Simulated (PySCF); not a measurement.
**C4H7N3Si: density, localisation and related maps**

```json
{"atom": "Si", "x (Å)": "-2.3894", "y (Å)": "-0.2867", "z (Å)": "-0.5369"}
{"atom": "N", "x (Å)": "-0.7401", "y (Å)": "-0.8378", "z (Å)": "-0.1886"}
{"atom": "C", "x (Å)": "0.2979", "y (Å)": "-0.1640", "z (Å)": "0.2610"}
{"atom": "C", "x (Å)": "1.5875", "y (Å)": "-0.6900", "z (Å)": "0.0802"}
{"atom": "C", "x (Å)": "2.5379", "y (Å)": "0.2758", "z (Å)": "0.4065"}
{"atom": "N", "x (Å)": "2.3752", "y (Å)": "1.3579", "z (Å)": "1.0634"}
{"atom": "N", "x (Å)": "1.1452", "y (Å)": "1.7260", "z (Å)": "1.3753"}
{"atom": "C", "x (Å)": "0.1517", "y (Å)": "1.0525", "z (Å)": "1.0777"}
{"atom": "H", "x (Å)": "-2.8196", "y (Å)": "0.3741", "z (Å)": "0.6116"}
{"atom": "H", "x (Å)": "-2.0609", "y (Å)": "0.5895", "z (Å)": "-1.6003"}
{"atom": "H", "x (Å)": "-3.2984", "y (Å)": "-1.4122", "z (Å)": "-0.5602"}
{"atom": "H", "x (Å)": "-0.4563", "y (Å)": "-1.7425", "z (Å)": "-0.4613"}
{"atom": "H", "x (Å)": "1.9649", "y (Å)": "-1.6351", "z (Å)": "-0.0588"}
{"atom": "H", "x (Å)": "3.5675", "y (Å)": "0.2540", "z (Å)": "0.0616"}
{"atom": "H", "x (Å)": "-0.7743", "y (Å)": "1.4423", "z (Å)": "1.1970"}
```

Geometry: GFN2-xTB, MD frame at 250 fs, 600 K.

Theory: PBE0/pcSseg-1, SCF density, gas phase, non-relativistic (PySCF 2.14.0).

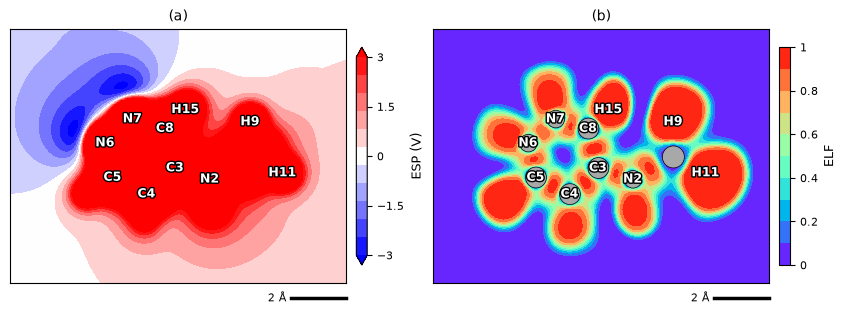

Figure 1. (a) electrostatic potential; (b) electron localisation function on the plane of atoms N2, C3 and C8. Grey discs cover the atomic cores in the ELF map.

### Interpret the plot.

- Atoms in the plane: N, C and H.
- C–N (1.24 Å): the ELF peaks at about 0.90 between the atoms: a short, multiple covalent bond.
- N–N (1.32 Å): the ELF peaks at about 0.90 between the atoms: a covalent bond.
- C–C (1.39 Å): the ELF peaks at about 0.95 between the atoms (a covalent bond).
- C–N (1.32 Å): the ELF peaks at about 0.90 between the atoms, as expected for localised, covalent bonding.
- C–C (1.47 Å): the ELF peaks at about 0.95 between the atoms: a covalent bond.
- The ELF also peaks beside N6 and N7, away from the bonds: lone-pair regions.
- In this plane, outside the dense part of the molecule, the potential is most negative (−3.2 V) near N6.

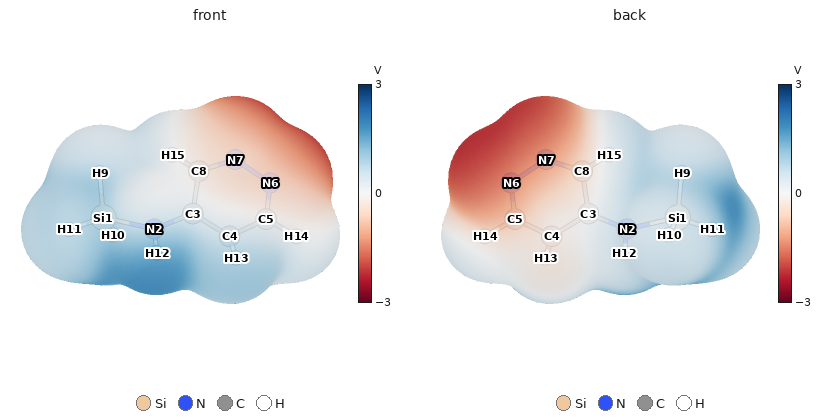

Figure 2. The molecular electrostatic potential painted on the density surface at 0.001 e/bohr³, seen from the front and from behind; red is negative and blue positive.

### Describe the electrostatic potential map.

The most negative region (about −2.2 V) lies over N6 and N7, the most positive (about +1.9 V) over Si1 and H12.

Cost: the PBE0/pcSseg-1 NMR shielding run behind this (15 atoms in its input) needed 2.2 min (wall time) on one thread (processor not recorded).
